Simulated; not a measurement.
## HgSe (model cell, started as layered BN type), mode at Γ of 86.3i cm⁻¹, pattern of space group no. 186: energy from the parent against largest atomic shift, fitted and tested on a withheld row

System: HgSe (model cell, started as layered BN type), mode at Γ of 86.3i cm⁻¹, pattern of space group no. 186, 2 Hg and 2 Se in the cell. Cell as run: a = 4.584, b = 4.584, c = 6.682 Å, angles 90.0, 90.0, 120.0°, 4 atoms. From the study “HgSe (model cell, started as layered BN type): a soft mode frozen in”.

Method: DFT PBE, scalar-relativistic, plane waves, PAW; PAW set soft_1. Settings shared by all rows: cutoff 420 eV, 12×12×6 k-mesh, Methfessel-Paxton occupations, smearing width 0.2 eV. Each path keeps the symmetry of its pattern, so a lower phase may lie along a pattern not tried. Spin-orbit coupling is left out, which can matter for the heavy elements here. The starting cell was built on a prototype and not taken from a measurement, so the phase need not exist.

Computed values, one withheld:

| largest atomic shift (Å) | energy from the parent (meV/atom) |
| --- | --- |
| 0 | 0.00 |
| 0.04 | ? |
| 0.08 | -4.75 |
| 0.14 | -14.03 |
| 0.22 | -31.84 |
| 0.32 | -55.96 |
| 0.45 | -74.66 |
| 0.6 | -37.97 |

Q: What energy from the parent should the row at largest atomic shift = 0.04 Å hold? Fit a suitable law to the other rows.

**Law.** Measured from the parent, where it is zero, the energy is expanded in even powers of the amplitude, as for a mode whose two signs are alike. In symbols, E = c2 u² + c4 u⁴ + c6 u⁶, with energy from the parent in meV/atom.

**Fit.** Least squares on 6 rows gives c2 = -746.831, c4 = 1983.35 and c6 = -560.784.

| largest atomic shift (Å) | computed | fit | computed − fit |
| --- | --- | --- | --- |
| 0.08 | -4.75 | -4.699 | -0.051 |
| 0.14 | -14.03 | -13.880 | -0.150 |
| 0.22 | -31.84 | -31.564 | -0.276 |
| 0.32 | -55.96 | -56.281 | 0.321 |
| 0.45 | -74.66 | -74.560 | -0.100 |
| 0.6 | -37.97 | -37.981 | 0.011 |

The quadratic term is negative, so the parent is unstable along this mode; the fit's minimum lies at u = 0.454 Å, 74.6 meV/atom down.

**Prediction.** At largest atomic shift = 0.04 Å the law predicts -1.190 meV/atom. The computed value is -1.20 meV/atom, 0.010 below the prediction. The row lies between zero, where the law vanishes, and the first fitted row, so this is an interpolation. The miss is smaller than the rms residual of the fit, 0.189.

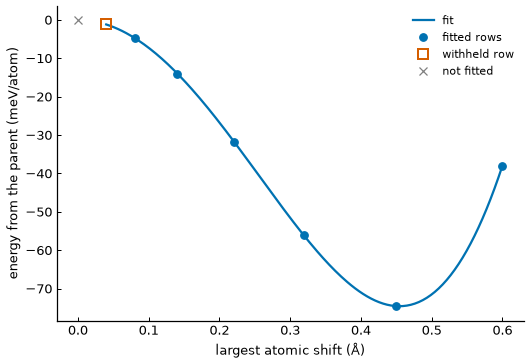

The rows, the fitted law and the withheld row.

Measured cost of this study's runs, whether or not they are used above (PBE, HgSe, 4 atoms, cutoff 420 eV), all on 4 threads of Arm Neoverse V2, shared host:

| run | k-mesh | q-mesh | runs | wall time |
| --- | --- | --- | --- | --- |
| SCF | 6×6×4 | – | 1 | 1.7 s |
| cell relaxation | 12×12×6 | – | 3 | 12 to 34 s each |
| DFPT phonons | 12×12×6 | – | 1 | 94 s |
| DFPT phonons | 12×12×6 | 3×3×2 | 1 | 12 min |
| SCF | 12×12×6 | – | 8 | 4.6 to 8 s each |

[Hosts, paths, dates, database ids (printed as entryN), source tags and the programs' standing remarks are cut or masked in the printed files.]
